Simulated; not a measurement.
# The black arsenene bilayer (AB) under a gate, part 4 of 4

Aim: charge, voltage and capacitance of the black arsenene bilayer (AB) in a field-effect set-up.

Plane-wave DFT, PBE-D3(BJ), built-in PAW.

So far. Step 11 (Gated layer, added electrons -10×10¹³ per cm²): Against the uncharged case this takes -7.25 V.

**14. The same run with other settings: kpoints.mp_grid.grid = [38, 48, 1]**

 

Another changed input: it repeats the earlier run at 1 × 10¹³ added electrons per cm² with kpoints.mp_grid.grid from [30, 38, 1] to [38, 48, 1].

input.yaml reads:

```yaml
crystal:
  lattice:
    - [4.3920650875, 0.0, 0.0]
    - [0.0, 3.7233778148, 0.0]
    - [0.0, 0.0, 45.8231850995]
  atoms:
    - { symbol: As, position: [0.0574107831, 0.0, 0.4146597951] }
    - { symbol: As, position: [0.4397986657, 0.5, 0.4146372619] }
    - { symbol: As, position: [0.9395121189, 0.0, 0.4675412175] }
    - { symbol: As, position: [0.557821847, 0.5, 0.4675144688] }
    - { symbol: As, position: [0.0604878811, 0.5, 0.5324587825] }
    - { symbol: As, position: [0.442178153, 0.0, 0.5324855312] }
    - { symbol: As, position: [0.9425892169, 0.5, 0.5853402049] }
    - { symbol: As, position: [0.5602013343, 0.0, 0.5853627381] }
  periodic: [true, true, false]
  symmetry: { detect: true }
total_charge: -0.016353
kpoints:
  mp_grid: { grid: [38, 48, 1] }
  band_path:
    path:
      - [0, 0, 0]
      - [0.5, 0, 0]
      - [0.5, 0.5, 0]
      - [0, 0, 0]
      - [0, 0.5, 0]
      - [0.5, 0.5, 0]
    npoints: 16
hamiltonian:
  xc: pbe
  dispersion: d3bj
scf:
  occupations: { method: fermi_dirac, width: 0.02585 }
  convergence: { dr2_threshold: 1.0e-10 }
output:
  forces: true
  eigenvalues: true
  write_potential: true
  write_density: true
  volumetric_format: npy
external_charges:
  - { charge: 0, barrier: 10, axis: 3, height: 30.323, sigma: 0.25 }
  - { charge: 0.016353, axis: 3, height: 31.823, sigma: 0.5 }
```

Run with:

```console
dft run input.yaml --threads 4 --pin off --max-ram 16384MiB --backend cpu --events-out ev --progress --plain --runs-dir out
```

Numbers of over 12 decimals in the logs are rounded to 6 here.

What it wrote:

```text
[...]
Crystal: 8 atoms, lattice volume = 749.361 Å³
Basis set: ecut = 420 eV, 14675 PW (Γ), exchange–correlation on 60×50×640 points (8 copies of the dense FFT grid, shifted against one another)
Bands: 73, of which v1, the nominal top of the filled ones, is band 60 counted from 1 (59 counted from 0)
Symmetry: 2 space group operations
k-points: 500 of 1824 (time reversal used)
[...]
SCF iter  12: F=-38851.458230 eV  HF=-38851.458230 eV  |F-HF|=1.75e-10  |Δ(HF+E_count)|=   1.30e-9  Δρ=5.55e-8  dr2=6.56e-11  ethr=1.00e-12  ⟨swp⟩=24.2  Hψ=298371  notcnv=0
SCF 1 converged in 12 iterations: F = -38851.458230 eV  dr2 = 6.56e-11
[...]
SCF converged after 12 iterations
the last check of whether an eigenvalue changes by more than its tolerance under the output density was not made (no_room)
Free energy (F): -38851.458230 eV
[...]
Internal energy: -38851.457377 eV  (E = F + TS)
E sigma→0 (E₀):  -38851.457804 eV
Entropy (-TS):   -0.000852 eV (-0.107 meV/atom)
Fermi energy:    -3.723034 eV
[...]
--- Forces (eV/Å), atoms and charges each counted from 1 ---
  atom   1  As    -0.00092753     0.00000000     0.01019941
  atom   2  As     0.00181239     0.00000000     0.00952643
  atom   3  As     0.00360785     0.00000000    -0.01011785
  atom   4  As    -0.00323270     0.00000000    -0.01023433
  atom   5  As    -0.00530288     0.00000000     0.00755340
  atom   6  As     0.00497646     0.00000000     0.00791806
  atom   7  As    -0.00293721     0.00000000    -0.01536336
  atom   8  As     0.00200360     0.00000000    -0.01466840
  external charge   1     0.00000000     0.00000000     0.01666463
  external charge   2     0.00000000     0.00000000    -0.00147871
  max |Σ_I F_I| component, the external charges' with the atoms': 7.14e-7 eV/Å
--- Band table (eV; the first three rows and the last of 500) ---
  k-point 0: bands = [... 56 lower, -5.7841, -5.4226, -4.5297, -3.9806, -3.7596, -2.3227, -2.0884, -2.0368, ... 9 higher]
  k-point 1: bands = [... 56 lower, -5.7918, -5.4426, -4.5262, -3.9829, -3.7558, -2.3199, -2.0622, -2.0091, ... 9 higher]
  k-point 2: bands = [... 56 lower, -5.8135, -5.4990, -4.5180, -3.9905, -3.7443, -2.3116, -1.9846, -1.9276, ... 9 higher]
  k-point 499: bands = [... 56 lower, -5.8733, -5.8722, -5.8366, -5.8354, -1.5271, -1.5211, -1.4897, -1.4837, ... 9 higher]
```

It took 22 min on 4 threads of Arm Neoverse V2, shared host; peak memory 14 GiB; 89 min of CPU time.

This step gave:

- energy at zero smearing: -38851.4578 eV
- potential beyond the upper barrier and gate, less the barrier, from the Fermi level: 3.351 eV

The electronic bands at the labelled points (eV, zero at the Fermi level):

```tsv
point	band 57	band 58	band 59	band 60	band 61	band 62	band 63	band 64
Γ	-2.06	-1.70	-0.81	-0.26	-0.04	1.40	1.63	1.69
X	-1.15	-1.15	-0.85	-0.84	0.89	0.89	1.25	1.25
S	-2.15	-2.15	-2.11	-2.11	2.20	2.20	2.23	2.24
Γ	-2.06	-1.70	-0.81	-0.26	-0.04	1.40	1.63	1.69
Y	-2.36	-2.36	-2.21	-2.21	0.77	0.77	0.79	0.79
S	-2.15	-2.15	-2.11	-2.11	2.20	2.20	2.23	2.24
```

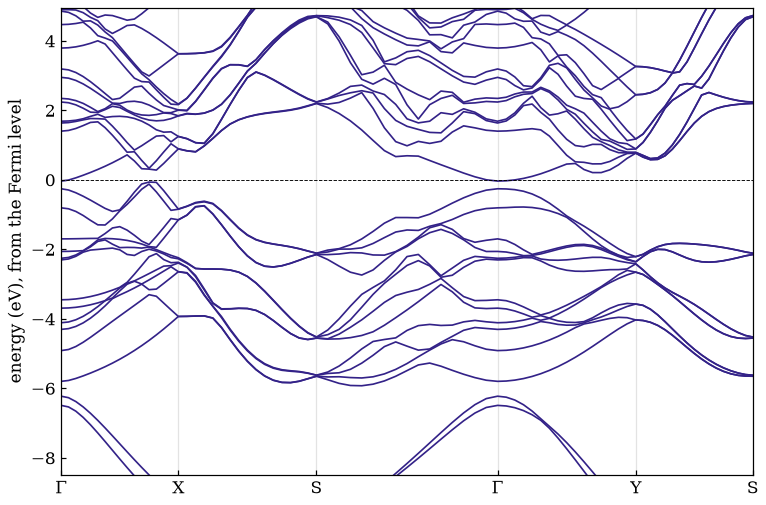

Electronic bands along the path.

```tsv
quantity	this run	earlier run	difference
potential beyond the upper barrier and gate, less the barrier, from the Fermi level (eV)	3.351	3.351	-3.0e-4
```

Nothing in the table moves by 0.01 in its unit.

**15. Results**

| Item | Value |
| --- | --- |
| gap with uncharged gates | none |
| gate voltage at 10×10¹³ holes per cm² | -7.25 V |
| gate voltage at 10×10¹³ electrons per cm² | +6.57 V |
| total capacitance near 8×10¹³ holes per cm² | 2.24 µF/cm² |

What this shows: Putting 10×10¹³ holes per cm² on the layer takes -7.25 V on the gate; how far the Fermi level moves against the bands is taken for single layers without spin and with an even electron count alone. Plates 5 Å apart would give 1.77 µF/cm² in vacuum; the computed total runs from 2.1 to 2.57 µF/cm². A value over that of the plates means that the screening charge has its centre outside the outer atoms; a low density of states works the other way. Few carriers sample few k-points, so the slopes at the lowest densities depend on the mesh and on the temperature. The gates are charged sheets behind model barriers, not atoms. Spin-orbit coupling is left out.

[Logs are printed without paths, hosts, clocks, repeated set-up lines and the standing remarks that a program may print on its own settings, such as how far it seeks lower states.]

[Hosts, paths, dates, database ids (printed as entryN), source tags and the programs' standing remarks are cut or masked in the printed files.]

[Maps of the electrostatic potential energy from the program leave out the sawtooth potential of an applied field or a dipole correction, so their vacuum need not be flat; planar profiles and work functions include it.]
